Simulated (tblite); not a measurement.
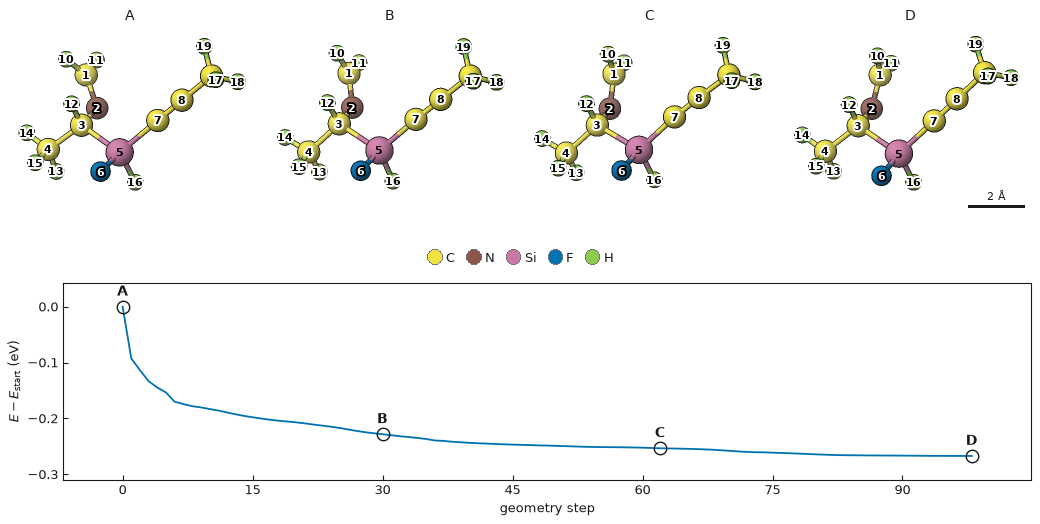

Frames of a relaxation of C6H10FNSi, marked on the history of the run. Style: ball-and-stick. Shown at a tilt.

These are results of tblite, GFN2-xTB geometry optimisation, gas phase, not measurements. 

Describe the path.

The energy falls by 0.267 eV in 98 geometry steps. The largest move after the best rigid fit is that of an H atom, 1.23 Å. By element the largest moves are H 1.23 Å, C 0.56 Å, F 0.22 Å, N 0.21 Å, Si 0.16 Å. Among the contacts that change: C–N 1.498 → 1.427 Å, C–Si 1.886 → 1.839 Å, H–Si 1.483 → 1.452 Å, C–H 1.106 → 1.080 Å. Bond angles that change, for instance: C–N–C 114.5° → 121.0°, C–Si–H 111.2° → 113.8°, C–Si–C 111.6° → 109.1°. Among other motions, groups turn about C–N by about 35°. From step 0 to 30: an H atom moves most (0.46 Å), energy −0.228 eV. From step 30 to 62: an H atom moves most (0.44 Å), energy −0.025 eV. From step 62 to 98: an H atom moves most (0.39 Å), energy −0.014 eV.

The GFN2-xTB geometry optimisation behind this (19 atoms in its input) took 1.4 s on one thread of Arm Neoverse N1, with a peak memory of 0.18 GiB. The host was shared, so the time is rough.
